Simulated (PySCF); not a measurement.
## A study: C2H7As, SMILES `C[AsH]C`

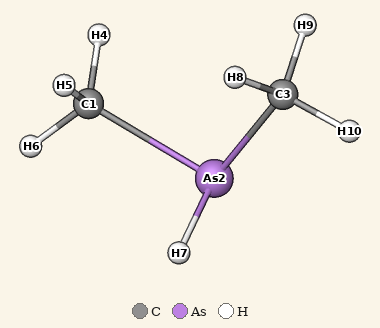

The molecule, with its atoms numbered as below. No frequency check shows the geometry to be a minimum.

Cartesian coordinates (Å):

```
C1       1.4747    0.8321   -0.0143
As2     -0.0001   -0.4776    0.0514
C3      -1.4742    0.8326   -0.0143
H4       1.5660    1.3196    0.9566
H5       1.2971    1.5941   -0.7711
H6       2.4189    0.3342   -0.2297
H7       0.0001   -0.7240   -1.4371
H8      -1.2963    1.5945   -0.7711
H9      -1.5653    1.3201    0.9566
H10     -2.4185    0.3350   -0.2298
```

Part 1: Bonding charge

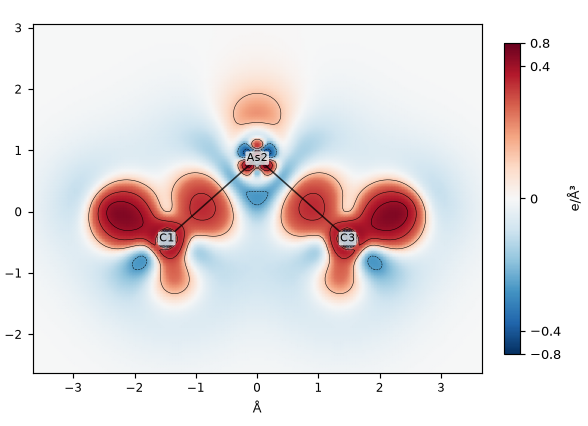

Deformation density (molecule less spherical, spin-averaged free atoms) in the plane of C1, As2 and C3; colour scale in e/Å³, logarithmic beyond ±0.1; red: gain, blue: loss.

Method: PBE/def2-TZVP; geometry: GFN2-xTB; program: PySCF.

Q: How much density has each bond in this plane gained at its critical point, relative to the free atoms?

A: As2–C3 and C1–As2: +0.18 e/Å³ at the bond critical point (bond length 1.97 Å, Mayer order 1.0). In all, 1.9 electrons gather in the regions of gain relative to the promolecule.

Q: Where do the Hirshfeld charges lie?

A: The highest Hirshfeld charge is on As2 (+0.15 e), the lowest on C1 and C3 (−0.16 e).

```tsv
atom	charge (e)
C1	−0.16
As2	+0.15
C3	−0.16
H4	+0.04
H5	+0.04
H6	+0.04
H7	−0.04
H8	+0.04
H9	+0.04
H10	+0.04
```

Part 2: Bond critical points

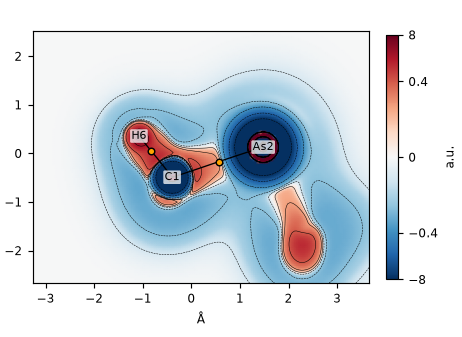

Negative Laplacian of the density (−∇²ρ) in the plane of C1, As2 and H6 (red positive, blue negative, colour scale in a.u., logarithmic beyond ±0.04), with bond paths and bond critical points (dots).

Q: At which bond critical points in this plane is charge locally concentrated, and at which depleted?

A: Concentrated (∇²ρ < 0): C1–H6 (−0.91 a.u.); C1–As2 (−0.06 a.u.). At none is it depleted.

Q: Where along C1–H6 does the critical point lie?

A: 0.70 Å from C1 and 0.39 Å from H6.

Part 3: Local ionisation energy

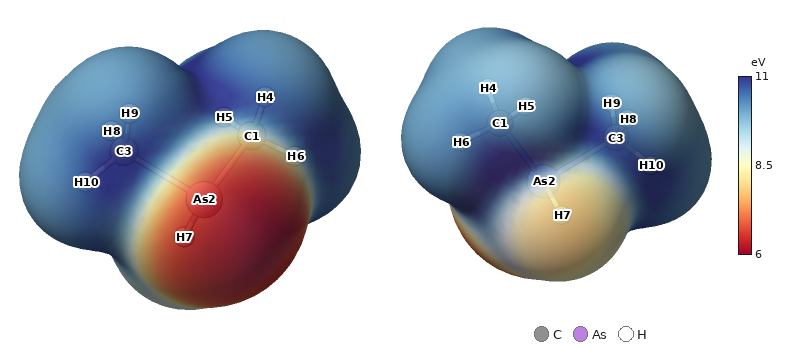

Average local ionisation energy on the surface of electron density 0.001 a.u. (back view left, front view right).

Q: Where are the most loosely bound electrons on this surface?

A: The lowest value is 6.1 eV, 2.4 Å from As2. Further minima include 8.0 eV, 1.5 Å from H7; 9.6 eV, 1.4 Å from H5, and at like points elsewhere. For comparison, the highest occupied orbital lies at −5.7 eV.

Part 4: In an electric field

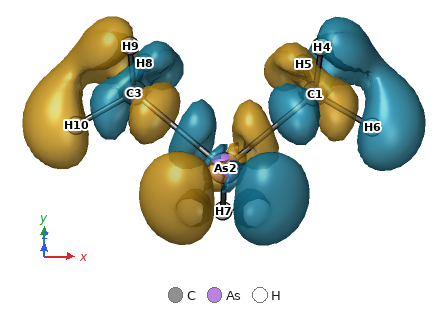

Change of the electron density in a uniform field of 0.21 V/Å, surfaces at ±0.002 e/Å³ (yellow: gain, teal: loss).

Computed with PySCF, PBE/def2-TZVP, geometry: GFN2-xTB. A basis without diffuse functions makes polarisabilities too small.

Q: Along which Cartesian direction does the field point?

A: Along +x: electrons gather on the −x side, against the field.

Q: What dipole is induced, and what polarisability does it imply?

A: The induced dipole is 0.66 D (along the field); α along this axis, from the fields in both directions, is 65 bohr³ (9.7 Å³).

Q: Which atoms gain and lose the most charge?

A: Electrons gather most on H10 (Hirshfeld charge changes by −0.010 e) and leave H6 most (+0.010 e); 0.055 electrons are displaced in all.

Part 5: Removing or adding an electron

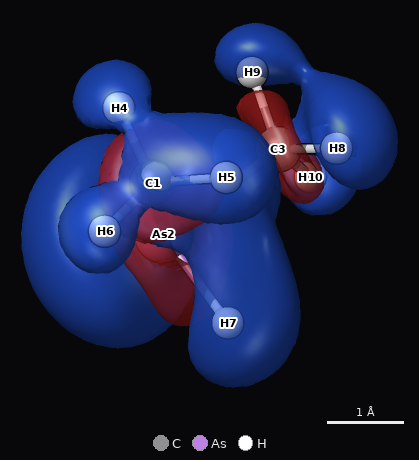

Fukui function f⁻ = ρ(N) − ρ(N−1) at fixed geometry, surfaces at ±0.015 e/Å³ (blue positive, red negative).

Level of theory: PBE/def2-TZVP (PySCF), at a geometry from GFN2-xTB.

Q: On which atoms does the density change most on removal of an electron?

A: f⁻ (Hirshfeld-condensed) is largest on As2 (0.45); the vertical ionisation energy is 8.96 eV (the stability of the cation's solution wasn't checked). Condensed values hint at sites of electrophilic attack but needn't mark the atom that reacts. Orbital relaxation makes it negative in places (0.15 e in all).

The PySCF runs shown took 32 s, 76 s and 100 s on 1 thread of Arm Neoverse N1, on a shared host.
